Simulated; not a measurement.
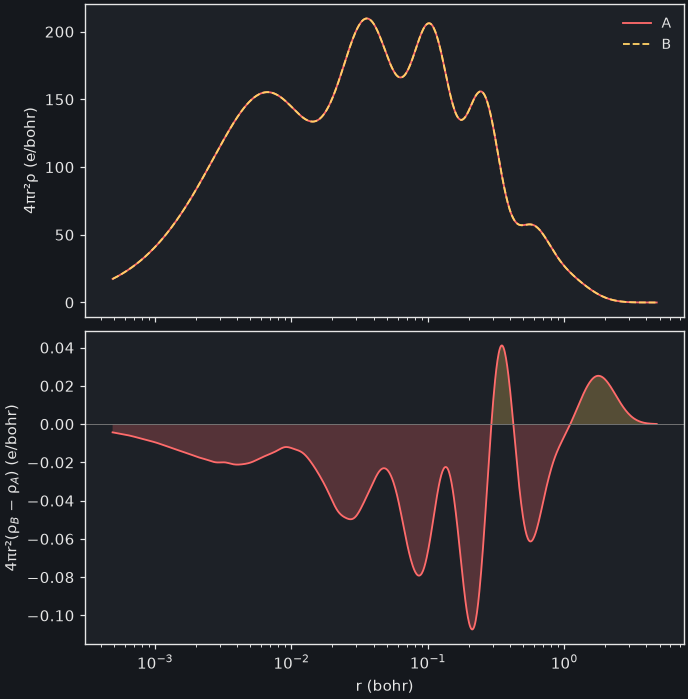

Lr³⁺ (Z = 103, 100 electrons) in [Rn] 5f14 was computed by two methods: Slater X-alpha with alpha = 0.667; Slater X-alpha with alpha = 0.681. Both runs are scalar-relativistic and spherical. Computed with the in-house radial solver.

The plot shows both radial densities and the radial density of run B less that of run A; on the logarithmic r axis, areas aren't charges.

A is Slater X-alpha with alpha = 0.681 and B is Slater X-alpha with alpha = 0.667.

Where does the charge move between the methods?

B holds 0.035 electrons more than A where the difference is positive (most at r = 0.35 bohr) and as many fewer where it is negative (most at r = 0.21 bohr), out of 100 electrons.

Time and hardware: two timed runs behind this took 0.17 s of wall time each, on one thread (processor not recorded).
